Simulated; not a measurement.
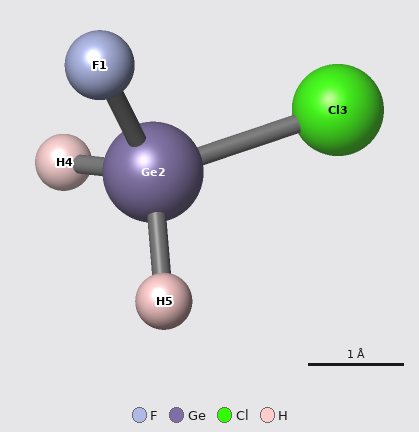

*The input geometry (ball-and-stick view, seen at a tilt; atoms are numbered from 1 in the order of the input). Sticks mark near contacts.*

Bond lengths as drawn: Cl–Ge 2.13 Å, F–Ge 1.73 Å and Ge–H 1.53 Å.

# Run report: GeH2ClF, geometry relaxation

GeH2ClF, SMILES [F][GeH2][Cl], computed with wB97X-V/def2-SVP, RKS.

The geometry comes from this level: PBE0-D4/def2-TZVP. Figures and captions count atoms from 1; the log counts them from 0 in places.

## Input
```yaml
crystal:
  periodic: [false, false, false]
  atoms:
    - symbol: F
      position_ang: [-0.242000, -0.508000, 1.588600]
    - symbol: Ge
      position_ang: [0.139900, -0.089200, -0.045500]
    - symbol: Cl
      position_ang: [-1.390300, 1.244900, -0.698900]
    - symbol: H
      position_ang: [0.067600, -1.375500, -0.867400]
    - symbol: H
      position_ang: [1.474700, 0.654200, -0.018300]
basis:
  gaussian:
    orbitals: def2-SVP
hamiltonian:
  xc: {name: wB97X-V}
relax: {}
```

Run on 1 thread of Arm Neoverse V2, 24 GiB of memory available, shared host.

Launch command:
```bash
dft run job.yaml --threads 1 --pin off --max-ram 3480MiB --events-out events.jsonl --progress --plain --runs-dir runs
```

## The program's output
```
The last accepted step is kept in runs//last_step.txt (removed where the run ends without a failure and the disk answers)
Functional definition: wB97X-V
  name "wB97X-V"
  parameter omega = 0.3/bohr
  parameter cx = 0.167
  parameter cx1 = 0.603
  parameter cx2 = 1.194
  parameter css0 = 0.556
  parameter css1 = -0.257
  parameter cos0 = 1.219
  parameter cos1 = -1.850
  parameter b = 6.0
  parameter c = 0.01
  exchange = spin_sum(e_x_unif_sr(omega)*poly(b97_u_x, 1 - cx, cx1, cx2)) + cx*exact_x_sr(omega) + exact_x_lr(omega)
  correlation = spin_sum(e_c_pw_same_spin*poly(b97_u_same, css0, css1))
      + integral(e_c_pw_opposite_spin*poly(b97_u_opposite, cos0, cos1)) + vv10(b, c)
757 factors; integrals over basis functions are off by at most 2.9e-4 eV
205 factors; integrals over basis functions are off by at most 5.6e-7 eV
mean field evaluation 1: about -71768.9555 eV, gradient 3.5e1 eV
mean field evaluation 2: about -71768.6188 eV, gradient 4.2e1 eV
mean field evaluation 4: about -71771.0893 eV, gradient 1.0e0 eV
mean field evaluation 8: about -71771.0986 eV, gradient 1.3e-2 eV
mean field -71771.09860049 eV, -2637.5392253701 hartree, gradient 2.4e-5 eV, S^2 0.000000; 0 other end points of the search recorded, 0 dependent functions left out
the calculation of the forces begins
reference -71771.09859920 eV, -2637.5392253229 hartree; 30, 30 occupied and 44, 44 virtual orbitals, 757 factors
relax step   1: F+E_penalty+E_count = -71771.09860049 eV  Δ(F+E_penalty+E_count) = +0.000e0 eV  max|allowed force component| = 1.094e-1 eV/Å  Δτ_max = 0.0000 Å  (25 SCF iters, accepted)
these checks for a lower state are left out or cut short: starts, cluster_reference, orbital_swaps, neighbouring_geometries, increment
757 factors; integrals over basis functions are off by at most 2.9e-4 eV
205 factors; integrals over basis functions are off by at most 5.6e-7 eV
mean field evaluation 16: about -71771.0919 eV, gradient 5.2e-1 eV
mean field -71771.09928451 eV, -2637.5392505074 hartree, gradient 5.3e-5 eV, S^2 0.000000; 0 other end points of the search recorded, 0 dependent functions left out
the calculation of the forces begins
reference -71771.09928322 eV, -2637.5392504601 hartree; 30, 30 occupied and 44, 44 virtual orbitals, 757 factors
relax step   2: F+E_penalty+E_count = -71771.09928451 eV  Δ(F+E_penalty+E_count) = -6.840e-4 eV  max|allowed force component| = 4.080e-2 eV/Å  Δτ_max = 0.0081 Å  (30 SCF iters, accepted)
these checks for a lower state are left out or cut short: starts, cluster_reference, orbital_swaps, neighbouring_geometries, increment
757 factors; integrals over basis functions are off by at most 2.9e-4 eV
205 factors; integrals over basis functions are off by at most 5.6e-7 eV
mean field -71771.09937977 eV, -2637.5392540083 hartree, gradient 1.9e-5 eV, S^2 0.000000; 0 other end points of the search recorded, 0 dependent functions left out
the calculation of the forces begins
reference -71771.09937849 eV, -2637.5392539610 hartree; 30, 30 occupied and 44, 44 virtual orbitals, 757 factors
relax step   3: F+E_penalty+E_count = -71771.09937977 eV  Δ(F+E_penalty+E_count) = -9.527e-5 eV  max|allowed force component| = 1.809e-2 eV/Å  Δτ_max = 0.0025 Å  (24 SCF iters, accepted)
these checks for a lower state are left out or cut short: starts, cluster_reference, orbital_swaps, neighbouring_geometries, increment
757 factors; integrals over basis functions are off by at most 2.9e-4 eV
205 factors; integrals over basis functions are off by at most 5.6e-7 eV
mean field -71771.09938520 eV, -2637.5392542076 hartree, gradient 1.8e-5 eV, S^2 0.000000; 0 other end points of the search recorded, 0 dependent functions left out
the calculation of the forces begins
reference -71771.09938391 eV, -2637.5392541603 hartree; 30, 30 occupied and 44, 44 virtual orbitals, 757 factors
relax step   4: F+E_penalty+E_count = -71771.09938520 eV  Δ(F+E_penalty+E_count) = -5.423e-6 eV  max|allowed force component| = 7.540e-3 eV/Å  Δτ_max = 0.0004 Å  (20 SCF iters, accepted)
757 factors; integrals over basis functions are off by at most 2.9e-4 eV
205 factors; integrals over basis functions are off by at most 5.6e-7 eV
mean field evaluation 32: about -71771.0994 eV, gradient 1.8e-5 eV
```

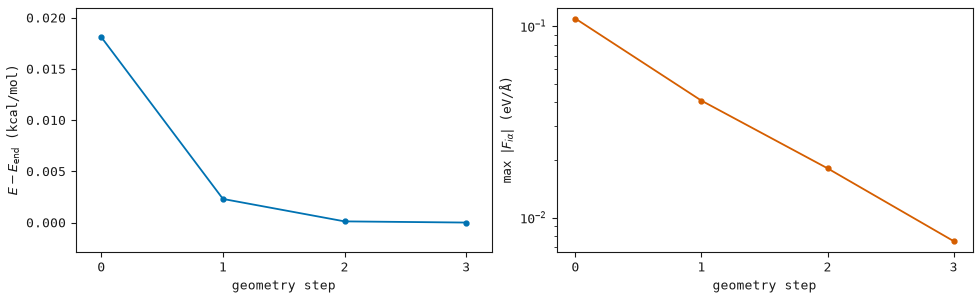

*Progress of the relaxation, step by step (the first geometry is step 0 here and step 1 in the log).*

Over 3 geometry steps the energy falls by 0.02 kcal/mol. The largest force component goes from 0.11 to 0.0075 eV/Å. The largest moves after the best rigid fit, 0.006 Å, are those of F1 and Cl3. Largest moves by element: F 0.006 Å, Cl 0.006 Å, H 0.005 Å, Ge 0.003 Å. Among the contacts that change: Ge2–Cl3 2.133 → 2.139 Å. (Atoms are counted from 1 in the order of the input.)

```
mean field -71771.09938520 eV, -2637.5392542076 hartree, gradient 1.8e-5 eV, S^2 0.000000; 1 other end points of the search recorded, 0 dependent functions left out
the calculation of the forces begins
reference -71771.09938391 eV, -2637.5392541603 hartree; 30, 30 occupied and 44, 44 virtual orbitals, 757 factors
Total energy: -71771.09938391 eV, -2637.5392541603 hartree
Atom 0 at    -0.241471    -0.510728     1.594163 Å, force    -0.000335    -0.001863     0.005014 eV/Å
Atom 1 at     0.139612    -0.090152    -0.042811 Å, force     0.001925     0.001817    -0.007540 eV/Å
Atom 2 at    -1.392644     1.248269    -0.703029 Å, force    -0.000360     0.000344    -0.000229 eV/Å
Atom 3 at     0.070930    -1.372059    -0.868059 Å, force    -0.000454     0.000084     0.001474 eV/Å
Atom 4 at     1.473473     0.651070    -0.021764 Å, force    -0.000775    -0.000382     0.001281 eV/Å
Dipole moment:     0.359308    -0.126565    -0.292908 e Å
```

## Trajectory as extended XYZ (Å, eV, eV/Å), 4 frames, from step=1 to step=4
```
5
Properties=species:S:1:pos:R:3:forces:R:3 step=1 energy=-71771.09860
F    -0.2420   -0.5080    1.5886   -0.0179  -0.0319   0.1058
Ge    0.1399   -0.0892   -0.0455    0.1094  -0.0572  -0.0485
Cl   -1.3903    1.2449   -0.6989   -0.0804   0.0761  -0.0485
H     0.0676   -1.3755   -0.8674    0.0166   0.0389   0.0094
H     1.4747    0.6542   -0.0183   -0.0277  -0.0260  -0.0182
5
Properties=species:S:1:pos:R:3:forces:R:3 step=2 energy=-71771.09929
F    -0.2395   -0.5121    1.5942   -0.0180  -0.0009   0.0319
Ge    0.1374   -0.0889   -0.0420    0.0371  -0.0088  -0.0408
Cl   -1.3935    1.2496   -0.7047   -0.0015  -0.0019   0.0069
H     0.0724   -1.3714   -0.8671   -0.0108   0.0030  -0.0001
H     1.4732    0.6492   -0.0219   -0.0068   0.0086   0.0022
5
Properties=species:S:1:pos:R:3:forces:R:3 step=3 energy=-71771.09938
F    -0.2416   -0.5106    1.5941   -0.0021  -0.0040   0.0131
Ge    0.1394   -0.0901   -0.0426    0.0067   0.0029  -0.0181
Cl   -1.3927    1.2483   -0.7029   -0.0009   0.0007  -0.0002
H     0.0713   -1.3719   -0.8681   -0.0017   0.0004   0.0027
H     1.4735    0.6508   -0.0220   -0.0020   0.0000   0.0025
5
Properties=species:S:1:pos:R:3:forces:R:3 step=4 energy=-71771.09938
F    -0.2415   -0.5107    1.5942   -0.0003  -0.0019   0.0050
Ge    0.1396   -0.0902   -0.0428    0.0019   0.0018  -0.0075
Cl   -1.3926    1.2483   -0.7030   -0.0004   0.0003  -0.0002
H     0.0709   -1.3721   -0.8681   -0.0005   0.0001   0.0015
H     1.4735    0.6511   -0.0218   -0.0008  -0.0004   0.0013
```

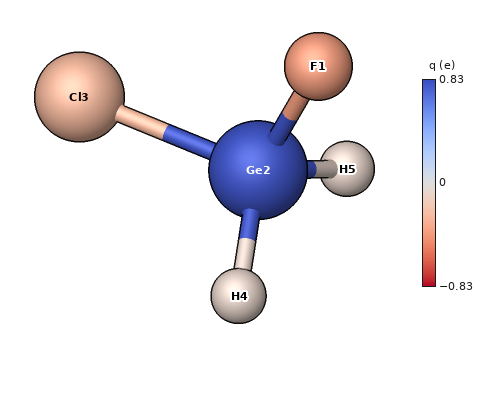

*Mulliken charges, as the colour of each atom (ball-and-stick view, seen at a tilt; atoms are numbered from 1 in the order of the input).*

By element: F −0.38, Ge +0.79, Cl −0.25 and H −0.07 e.

## Key numbers

| quantity | value |
| --- | --- |
| outcome | converged |
| total energy | −2637.539254 hartree |
| basis functions | 74 |
| largest force | 0.008 eV/Å |
| SCF solution under orbital rotations | stable |
| dipole moment | 2.31 D |
| wall time | 32 s |
| peak memory | 0.2 GiB |
